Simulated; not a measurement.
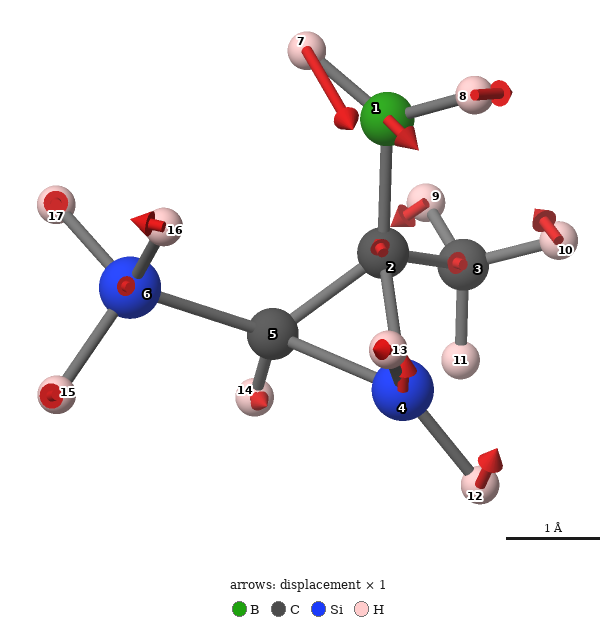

A relaxation of C$_{3}$H$_{11}$BSi$_{2}$. The starting structure is drawn; red arrows show the displacements, at their true length. The two geometries are superimposed by the best rigid fit.

The picture is a ball-and-stick view, seen from a free direction.

The run was meant to prepare an end point of a later path (torsion) calculation, from a guessed geometry; whether the relaxed structure still is that end point isn't judged here.

Theory: RKS PBE/6-31G*. Settings: no spin polarisation; force threshold 0.015 eV/Å; at most 40 steps.

Q: Which element moves most?

A: Hydrogen: up to 1.67 Å, against 0.53 Å for boron.

Q: Describe the change and its energy.

A: H7 moves most after the best rigid fit: 1.67 Å. Largest moves by element: H 1.67 Å, B 0.53 Å, Si 0.49 Å, C 0.30 Å. Some distances before and after: B1–Si4 2.977 → 2.244 Å, C2–Si4 1.882 → 2.025 Å, Si4–H13 1.585 → 1.490 Å, B1–C2 1.605 → 1.517 Å. Bond angles that change, for instance: B1–C2–Si4 117.0° → 77.2°, C2–Si4–H13 110.5° → 135.4°, H12–Si4–H13 126.5° → 114.1°. Over 16 geometry steps the energy falls by 29.4 kcal/mol. Largest force component: 2.7 eV/Å at the start, 0.012 eV/Å at the end.

Run time: the PBE/6-31G* relaxation behind this (17 atoms in its input) took 33 s of wall time on 2 threads of Intel Xeon 6975P-C (Granite Rapids), with a peak memory of 0.19 GiB. Command: `dft run input.yaml --threads 2 --pin off --max-ram 3072MiB --backend cpu --events-out ev --progress --plain --runs-dir out`. The host was shared with other jobs. The program was a development build.
